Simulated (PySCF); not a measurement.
## Frequency calculation, with input and output: IrH5

IrH5, multiplicity 3, computed with UKS-based PBE0, Ir def2-TZVP with ECP60, H def2-TZVP; non-relativistic Hamiltonian with a scalar-relativistic core potential; density fitting (PySCF 2.14.0).

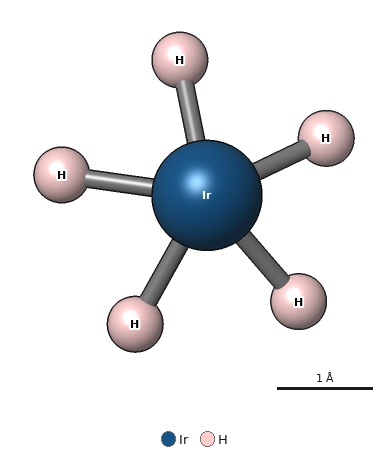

*The structure (ball-and-stick view, seen on its broad side). Sticks mark near contacts.*

Bond lengths as drawn: H–Ir 1.60 Å.

## Input
```python
from pyscf import gto, scf, dft
mol = gto.M(atom='''
Ir     0.007645     0.007242     0.010419
H     -1.040793    -1.011420     0.660158
H      0.920264    -0.313947    -1.263559
H     -0.295393     0.947098    -1.248110
H     -1.507393     0.516036    -0.059187
H      0.459582    -1.524378    -0.084184''',
    basis={'Ir': 'def2-TZVP', 'H': 'def2-TZVP'},
    ecp={'Ir': 'def2-TZVP'},
    charge=0, spin=2)
mf = dft.UKS(mol, xc='PBE0')
mf.grids.atom_grid = (75, 302)
aux = {'Ir': 'def2-universal-JKFIT', 'H': 'def2-universal-JKFIT'}
mf = mf.density_fit(auxbasis=aux)
mf.conv_tol = 1e-09
mf.diis_space = 10
mf.max_cycle = 60
mf.verbose = 4
mf.kernel()
```

The script is an equivalent of the set-up of the self-consistent field. The run itself was carried out by a driver, which started from the orbitals of the step before it where there was one and computed the further properties.

Launch command:
```bash
OMP_NUM_THREADS=2 python axn.py task.json out
```

## Output
```
init E= -107.242944507149
  alpha nocc = 12  HOMO = -0.254163187135397  LUMO = -0.0355256990757589
  beta  nocc = 10  HOMO = -0.290635378563961  LUMO = -0.12469847208189
  HOMO = -0.254163187135  LUMO = -0.124698472082  gap/eV = 3.52291
cycle= 1 E= -107.242944507141  delta_E= 7.5e-12  |g|= 7.56e-06  |ddm|= 8.33e-06
  alpha nocc = 12  HOMO = -0.254164666496712  LUMO = -0.0355261803182643
  beta  nocc = 10  HOMO = -0.290637962400053  LUMO = -0.124700105812558
  HOMO = -0.254164666497  LUMO = -0.124700105813  gap/eV = 3.52291
Extra cycle  E= -107.242944507104  delta_E= 3.71e-11  |g|= 1.23e-05  |ddm|= 1.29e-05
converged SCF energy = -107.242944507104  <S^2> = 2.0080634  2S+1 = 3.0053708
```

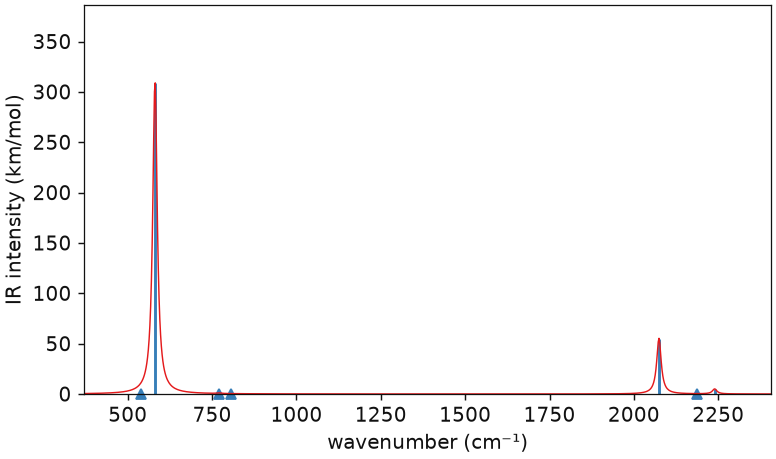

*Harmonic infrared spectrum, unscaled: sticks (degenerate modes added up, dark ones marked on the axis) with a Lorentzian envelope of 16 cm⁻¹ full width, scaled to the tallest stick.*

12 modes from 539 to 2239 cm⁻¹, none imaginary. The strongest line is at 581 cm⁻¹ (309 km/mol). All modes, in cm⁻¹ (km/mol): 539 (0.0), 539 (0.0), 581 (154), 581 (154), 770 (0.6), 806 (0.0), 806 (0.0), 2074 (27), 2074 (27), 2187 (0.0), 2187 (0.0), 2239 (4.9).

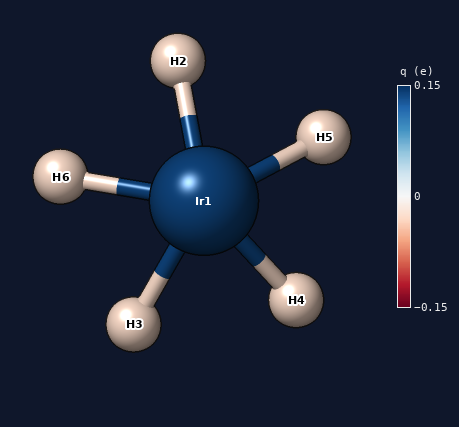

*Mulliken charges, as the colour of each atom (ball-and-stick view, seen on its broad side; atoms are numbered from 1 in the order of the input).*

By element: Ir +0.14 and H −0.03 e.

## Results in brief

- outcome: converged
- total energy: −107.242945 hartree
- ⟨S²⟩: 2.008
- zero-point energy: 0.035045 hartree
- dipole moment: 0.87 D
- wavenumbers, lowest and highest: 539 and 2239 cm⁻¹
- hardware: 2 threads of Arm Neoverse N1, 16 GiB of memory available, shared host
- wall time: 44 s (CPU time 76 s)
- peak memory: 1.1 GiB
